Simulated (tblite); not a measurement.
**Geometry relaxation of C₅H₁₅NSi₂ (part 1 of 2)**

- system: C₅H₁₅NSi₂
- method: GFN2-xTB geometry optimisation, gas phase (tblite 0.8.0)

It belongs to a series of runs on one base structure; here: constitutional isomer.

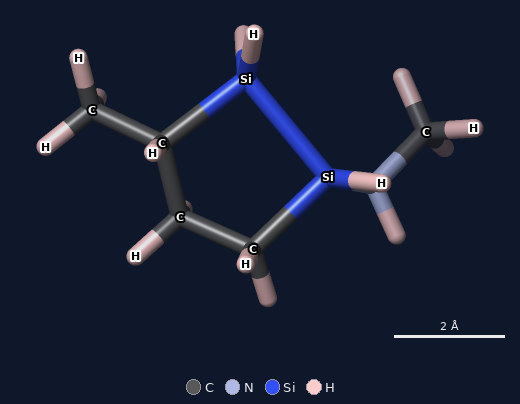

**Figure 1.** The input geometry (stick view, seen at a tilt).

Results in brief

```csv
quantity,value
outcome,converged
total energy,−672.9844 eV
hardware,"1 CPU thread, shared host"
wall time,1.4 s
peak memory,0.18 GiB
```

Input
```
{"job": {"kind": "relax", "xc": "GFN2-xTB", "basis": "xTB"}, "charge": 0, "multiplicity": 1}
C     -3.460800    -0.141300     0.431000
N     -2.395600     0.302100    -0.453600
Si    -1.005300     1.164600     0.068100
C      0.283400     1.258800    -1.331100
C      1.270200     0.069500    -1.208900
C      1.865500    -0.020900     0.210000
C      2.786300    -1.234200     0.344100
Si     0.425300     0.004200     1.519000
H     -3.993700     0.710700     0.872500
H     -4.198200    -0.725200    -0.138800
H     -3.102700    -0.782100     1.237200
H     -2.806900     0.769900    -1.243400
H     -1.433900     2.515800     0.534700
H      0.836900     2.195300    -1.232600
H     -0.208500     1.257900    -2.300300
H      0.755300    -0.864800    -1.461600
H      2.076800     0.206800    -1.946900
H      2.458700     0.880200     0.404600
H      3.600600    -1.184900    -0.375600
H      2.245400    -2.171400     0.186400
H      3.230200    -1.280000     1.350900
H     -0.054700    -1.380500     1.803500
H      0.821000     0.773300     2.740800
```

The first line tells a small driver script what to run in tblite; the rest is the geometry in Å.

Launched with:
```bash
OMP_NUM_THREADS=1 python <driver script> task.json out
```

The program's output
```
step      E/eV     max force
  0    -672.78380    1.210
  1    -672.83243    0.622
  2    -672.86975    0.411
  3    -672.88617    0.483
  4    -672.90344    0.442
  5    -672.91315    0.301
  6    -672.92451    0.246
  7    -672.93433    0.271
  8    -672.94152    0.231
  9    -672.94648    0.199
 10    -672.95046    0.157
 11    -672.95350    0.110
 12    -672.95582    0.090
 13    -672.95755    0.081
 14    -672.95885    0.072
 15    -672.95989    0.062
 16    -672.96083    0.064
 17    -672.96176    0.074
 18    -672.96264    0.073
 19    -672.96342    0.064
 20    -672.96421    0.060
 21    -672.96514    0.069
 22    -672.96627    0.079
 23    -672.96739    0.072
 24    -672.96831    0.068
 25    -672.96908    0.067
 26    -672.96990    0.056
 27    -672.97071    0.060
 28    -672.97134    0.045
 29    -672.97178    0.056
 30    -672.97219    0.056
 31    -672.97278    0.072
 32    -672.97361    0.074
 33    -672.97457    0.071
 34    -672.97538    0.060
 35    -672.97605    0.054
 36    -672.97671    0.062
 37    -672.97728    0.055
 38    -672.97770    0.047
 39    -672.97805    0.045
 40    -672.97844    0.040
 41    -672.97890    0.045
 42    -672.97936    0.045
 43    -672.97974    0.051
 44    -672.98008    0.047
 45    -672.98046    0.042
 46    -672.98083    0.048
 47    -672.98111    0.041
 48    -672.98133    0.053
 49    -672.98156    0.039
 50    -672.98186    0.034
 51    -672.98213    0.030
 52    -672.98229    0.034
 53    -672.98242    0.028
 54    -672.98252    0.022
 55    -672.98261    0.019
 56    -672.98271    0.020
 57    -672.98282    0.027
 58    -672.98293    0.024
 59    -672.98305    0.024
 60    -672.98317    0.024
 61    -672.98331    0.025
 62    -672.98345    0.027
 63    -672.98356    0.022
 64    -672.98363    0.018
 65    -672.98369    0.016
 66    -672.98375    0.018
 67    -672.98382    0.016
 68    -672.98387    0.015
 69    -672.98392    0.014
 70    -672.98396    0.015
 71    -672.98400    0.012
 72    -672.98403    0.014
 73    -672.98405    0.013
 74    -672.98407    0.012
 75    -672.98410    0.014
 76    -672.98413    0.011
 77    -672.98415    0.011
 78    -672.98417    0.012
 79    -672.98420    0.013
 80    -672.98423    0.015
 81    -672.98426    0.013
 82    -672.98429    0.012
 83    -672.98432    0.012
 84    -672.98435    0.014
 85    -672.98439    0.015
 86    -672.98441    0.009
```

Trajectory as extended XYZ (Å, eV, eV/Å), 10 of the 87 frames kept, from step=0 to step=86
```
23
Properties=species:S:1:pos:R:3:forces:R:3 step=0 energy=-672.78380
C    -3.4608   -0.1413    0.4310   -0.3060   0.0410  -0.2300
N    -2.3956    0.3021   -0.4536   -0.3170  -0.3630   0.0940
Si   -1.0053    1.1646    0.0681    0.5480   0.0660   1.0770
C     0.2834    1.2588   -1.3311    0.0520  -0.3370   0.1250
C     1.2702    0.0695   -1.2089   -0.1510   0.5620   0.0510
C     1.8655   -0.0209    0.2100   -0.3150  -0.2640   0.2760
C     2.7863   -1.2342    0.3441    0.0690  -0.0420   0.3530
Si    0.4253    0.0042    1.5190   -0.4040   0.1650  -0.4770
H    -3.9937    0.7107    0.8725    0.0390  -0.0850   0.1000
H    -4.1982   -0.7252   -0.1388    0.2140   0.1140   0.0380
H    -3.1027   -0.7821    1.2372    0.2960   0.2120  -0.1380
H    -2.8069    0.7699   -1.2434   -0.2520  -0.1130  -0.3710
H    -1.4339    2.5158    0.5347    0.1740  -0.0120  -0.1230
H     0.8369    2.1953   -1.2326   -0.0290  -0.1100  -0.0890
H    -0.2085    1.2579   -2.3003    0.2070  -0.0150  -0.1910
H     0.7553   -0.8648   -1.4616    0.0310   0.1340   0.1200
H     2.0768    0.2068   -1.9469   -0.1050  -0.0770   0.1790
H     2.4587    0.8802    0.4046    0.0610  -0.0120  -0.1820
H     3.6006   -1.1849   -0.3756    0.0430  -0.0250  -0.0650
H     2.2454   -2.1714    0.1864    0.0150   0.2040  -0.0330
H     3.2302   -1.2800    1.3509   -0.1600   0.0690  -0.3370
H    -0.0547   -1.3805    1.8035    0.3250   0.3520   0.1410
H     0.8210    0.7733    2.7408   -0.0340  -0.4640  -0.3170
23
Properties=species:S:1:pos:R:3:forces:R:3 step=10 energy=-672.95046
C    -3.4658   -0.1231    0.4215    0.0940   0.0370  -0.0530
N    -2.4193    0.3309   -0.4691    0.0670   0.1040  -0.0200
Si   -1.0220    1.1853    0.0967   -0.0450  -0.0640   0.0340
C     0.2651    1.2491   -1.3165   -0.0810   0.0400   0.0110
C     1.2469    0.0856   -1.1813    0.0320   0.0050   0.0200
C     1.8469   -0.0180    0.2251   -0.0640   0.0280   0.0200
C     2.7723   -1.2253    0.3461   -0.0370   0.0580  -0.0300
Si    0.3864   -0.0065    1.4761    0.0070  -0.0280   0.1540
H    -4.0106    0.7004    0.8977    0.0120   0.0030  -0.0060
H    -4.1797   -0.7274   -0.1373   -0.0050  -0.0630   0.0440
H    -3.0157   -0.7317    1.2049   -0.0170   0.0300  -0.0090
H    -2.8147    0.6884   -1.3294    0.0060  -0.0640   0.0060
H    -1.3666    2.5642    0.5260    0.0450  -0.0130  -0.0140
H     0.8120    2.1892   -1.2258    0.0160  -0.0210  -0.0610
H    -0.1751    1.2278   -2.3119   -0.0160   0.0500  -0.0310
H     0.7311   -0.8508   -1.4224    0.0520   0.0620   0.0060
H     2.0600    0.2168   -1.9016    0.0000  -0.0790  -0.0970
H     2.4576    0.8819    0.3872   -0.0820  -0.0490   0.0260
H     3.5816   -1.1712   -0.3833   -0.0140  -0.0080   0.0000
H     2.2252   -2.1513    0.1770   -0.0010   0.0250   0.0090
H     3.2127   -1.2630    1.3392    0.0100  -0.0300   0.0210
H     0.0297   -1.3766    1.8772    0.0270  -0.0040  -0.0400
H     0.8372    0.6491    2.7139   -0.0050  -0.0190   0.0110
23
Properties=species:S:1:pos:R:3:forces:R:3 step=19 energy=-672.96342
C    -3.4517   -0.1161    0.4174    0.0600   0.0120  -0.0180
N    -2.4128    0.3457   -0.4752    0.0540  -0.0010  -0.0060
Si   -1.0144    1.1830    0.1021   -0.0140   0.0130  -0.0320
C     0.2599    1.2549   -1.3225   -0.0280   0.0170   0.0020
C     1.2385    0.0883   -1.1818   -0.0050   0.0050   0.0080
C     1.8284   -0.0125    0.2306   -0.0260   0.0120   0.0090
C     2.7579   -1.2157    0.3471   -0.0050   0.0260  -0.0140
Si    0.3810   -0.0163    1.4957   -0.0230  -0.0120   0.0250
H    -4.0070    0.7058    0.8857   -0.0050  -0.0280  -0.0290
H    -4.1567   -0.7481   -0.1244    0.0220   0.0020   0.0320
H    -2.9861   -0.7044    1.2071   -0.0310   0.0230   0.0260
H    -2.7980    0.6534   -1.3580    0.0260  -0.0050   0.0340
H    -1.3284    2.5683    0.5272   -0.0060   0.0140   0.0220
H     0.8120    2.1932   -1.2493    0.0150  -0.0150   0.0170
H    -0.1898    1.2412   -2.3151   -0.0060  -0.0360  -0.0010
H     0.7216   -0.8474   -1.4168   -0.0190   0.0190   0.0190
H     2.0480    0.1963   -1.9120    0.0210   0.0010   0.0030
H     2.4234    0.8924    0.4110    0.0060  -0.0240  -0.0470
H     3.5631   -1.1584   -0.3856    0.0090  -0.0100  -0.0100
H     2.2094   -2.1405    0.1756    0.0080   0.0160   0.0020
H     3.2044   -1.2635    1.3379   -0.0110   0.0020   0.0070
H     0.0518   -1.3995    1.8724   -0.0140  -0.0040  -0.0170
H     0.8406    0.6237    2.7410   -0.0290  -0.0290  -0.0320
23
Properties=species:S:1:pos:R:3:forces:R:3 step=29 energy=-672.97178
C    -3.4180   -0.1144    0.4203    0.0080   0.0160  -0.0080
N    -2.3704    0.3306   -0.4697   -0.0030   0.0120   0.0100
Si   -1.0003    1.2058    0.1125    0.0040   0.0080  -0.0280
C     0.2561    1.2643   -1.3277    0.0030   0.0050   0.0060
C     1.2206    0.0881   -1.1795   -0.0100  -0.0010  -0.0080
C     1.8099   -0.0059    0.2315    0.0000  -0.0080  -0.0030
C     2.7437   -1.2036    0.3452    0.0180   0.0010   0.0010
Si    0.3636   -0.0342    1.4956   -0.0030   0.0190  -0.0060
H    -3.9994    0.7194    0.8314   -0.0390  -0.0390  -0.0070
H    -4.0960   -0.7884   -0.1056    0.0180   0.0140   0.0250
H    -2.9653   -0.6530    1.2526    0.0030   0.0400  -0.0150
H    -2.7497    0.6269   -1.3589   -0.0010  -0.0200   0.0130
H    -1.3122    2.5878    0.5540   -0.0150  -0.0170  -0.0180
H     0.8222    2.1949   -1.2745   -0.0080   0.0080   0.0070
H    -0.2052    1.2331   -2.3150   -0.0040   0.0110   0.0200
H     0.6872   -0.8396   -1.4050   -0.0030  -0.0180   0.0060
H     2.0352    0.1765   -1.9072   -0.0150   0.0090  -0.0160
H     2.3997    0.9039    0.4002    0.0090  -0.0170   0.0200
H     3.5486   -1.1433   -0.3873    0.0220  -0.0110  -0.0030
H     2.1958   -2.1281    0.1705    0.0210   0.0020   0.0080
H     3.1869   -1.2506    1.3373    0.0090  -0.0160   0.0040
H     0.0345   -1.4281    1.8344   -0.0150   0.0220  -0.0170
H     0.8078    0.5817    2.7549    0.0030  -0.0230   0.0090
23
Properties=species:S:1:pos:R:3:forces:R:3 step=38 energy=-672.97770
C    -3.4026   -0.1053    0.4285   -0.0060   0.0020  -0.0200
N    -2.3554    0.3396   -0.4599   -0.0100   0.0110   0.0070
Si   -0.9958    1.2308    0.1177   -0.0070  -0.0090  -0.0060
C     0.2550    1.2736   -1.3253    0.0050   0.0030   0.0150
C     1.2101    0.0880   -1.1793   -0.0080  -0.0140  -0.0040
C     1.8113   -0.0103    0.2282   -0.0070   0.0130   0.0090
C     2.7522   -1.2043    0.3445   -0.0050   0.0030  -0.0040
Si    0.3587   -0.0342    1.4876   -0.0080   0.0000   0.0130
H    -4.0385    0.7153    0.7826    0.0070  -0.0130  -0.0100
H    -4.0348   -0.8353   -0.0783    0.0030  -0.0250   0.0330
H    -2.9418   -0.5761    1.2968   -0.0310   0.0270  -0.0230
H    -2.7214    0.5916   -1.3677   -0.0140  -0.0070   0.0290
H    -1.3317    2.6081    0.5517    0.0150  -0.0020  -0.0190
H     0.8279    2.2003   -1.2810    0.0050   0.0040   0.0010
H    -0.2177    1.2417   -2.3075    0.0230   0.0090   0.0160
H     0.6652   -0.8360   -1.3904   -0.0210  -0.0230  -0.0160
H     2.0098    0.1648   -1.9242    0.0340   0.0040   0.0250
H     2.4002    0.8983    0.4018    0.0130   0.0170  -0.0030
H     3.5626   -1.1417   -0.3823   -0.0040   0.0100  -0.0120
H     2.2129   -2.1332    0.1694   -0.0040  -0.0040  -0.0050
H     3.1921   -1.2504    1.3386   -0.0070   0.0050   0.0000
H    -0.0136   -1.4269    1.7815    0.0000  -0.0070  -0.0110
H     0.7907    0.5256    2.7769    0.0250  -0.0030  -0.0140
```

Hardware used: one thread of Arm Neoverse N1. The machine was shared with other jobs.
